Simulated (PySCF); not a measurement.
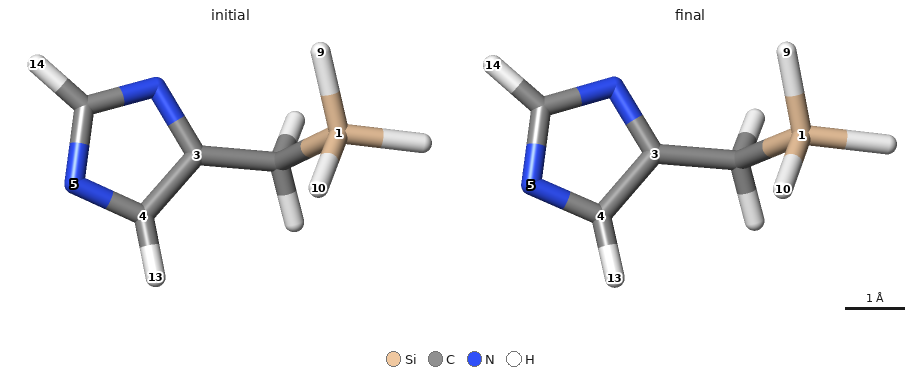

The structure of C₄H₇N₂Si (multiplicity 2) before (left) and after (right) a relaxation, at one scale.

Style: stick. Shown face on.

The start comes from GFN2-xTB.

Level of theory: PBE0-D3(BJ)/def2-SVP geometry optimisation, gas phase in PySCF. 

### What changed between the two?

The energy falls by 10.7 kJ/mol in 5 geometry steps. The largest force component goes from 0.88 to 0.02 eV/Å. The largest move after the best rigid fit is that of an H atom, 0.11 Å. By element the largest moves are H 0.11 Å, C 0.07 Å, Si 0.06 Å, N 0.06 Å. Near-neighbour distances that change, for instance: H–Si 1.457 → 1.489 Å, C–Si 1.942 → 1.911 Å, C–C 1.450 → 1.474 Å, C–N 1.322 → 1.346 Å. Bond angles that change, for instance: Si–C–C 107.1° → 111.1°, C–Si–H 105.1° → 108.6°, H–Si–H 112.2° → 110.1°.

The PBE0-D3(BJ)/def2-SVP geometry optimisation behind this (14 atoms in its input) took 2.1 min on one thread (processor not recorded).
